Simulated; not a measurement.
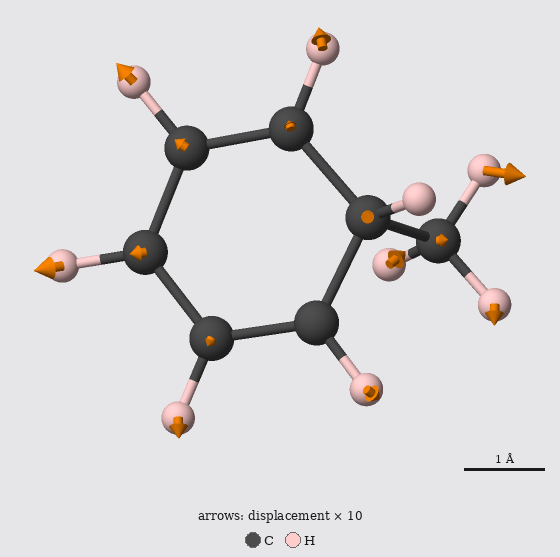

This is a constrained relaxation of C7H9 (multiplicity 2). The starting structure is drawn; orange arrows show the displacements, 10 times their true length. The two geometries are superimposed by the best rigid fit.

The picture is a ball-and-stick view, seen face on.

The reaction that was planned forms C1–C7 (atoms numbered from 1 in input order).

All numbers below come from UKS PBE0-D4/def2-SVP.

Input
```yaml
crystal:
  periodic: [false, false, false]
  atoms:
    - {symbol: C, position_ang: [1.088400, 0.419000, 0.436200]}
    - {symbol: C, position_ang: [-0.306700, 0.879300, 0.379000]}
    - {symbol: C, position_ang: [-1.298500, -0.231700, 0.395700]}
    - {symbol: C, position_ang: [-0.915100, -1.528800, 0.293600]}
    - {symbol: C, position_ang: [0.440300, -1.887400, 0.231300]}
    - {symbol: C, position_ang: [1.425600, -0.890800, 0.326500]}
    - {symbol: C, position_ang: [-0.244200, 1.574100, -0.973300]}
    - {symbol: H, position_ang: [1.854200, 1.174500, 0.533200]}
    - {symbol: H, position_ang: [-0.541600, 1.623600, 1.151300]}
    - {symbol: H, position_ang: [-2.341200, 0.041500, 0.456800]}
    - {symbol: H, position_ang: [-1.662600, -2.310000, 0.275900]}
    - {symbol: H, position_ang: [0.723800, -2.923200, 0.139300]}
    - {symbol: H, position_ang: [2.466500, -1.183000, 0.311400]}
    - {symbol: H, position_ang: [-1.215800, 1.985400, -1.262000]}
    - {symbol: H, position_ang: [0.472200, 2.392600, -0.953300]}
    - {symbol: H, position_ang: [0.054900, 0.865100, -1.741800]}
basis:
  gaussian: {orbitals: def2-SVP}
magnetization: {spin_polarized: true, initial_magnetization: 1}
hamiltonian: {xc: pbe0, dispersion: d4}
relax: {f_tol: 0.08, max_steps: 120, escape_saddle: false, constraints: [{distance: [0, 6]}]}
```

> Which element moves most?

Hydrogen: up to 0.056 Å, against 0.021 Å for carbon.

> What happened in the run?

The atom that moves furthest after the best rigid fit is H14 (0.056 Å). By element the largest moves are H 0.056 Å, C 0.021 Å. Near-neighbour distances that change, for instance: C4–C5 1.403 → 1.417 Å, C1–H8 1.080 → 1.094 Å, C7–H15 1.088 → 1.101 Å, C7–H14 1.094 → 1.106 Å. The optimiser took 3 steps.

The PBE0-D4/def2-SVP run behind this (16 atoms in its input) needed 27 s (wall time) on one NVIDIA H100 GPU, with 2 threads (processor not recorded). The GPU was shared with other jobs. The program was a development build.
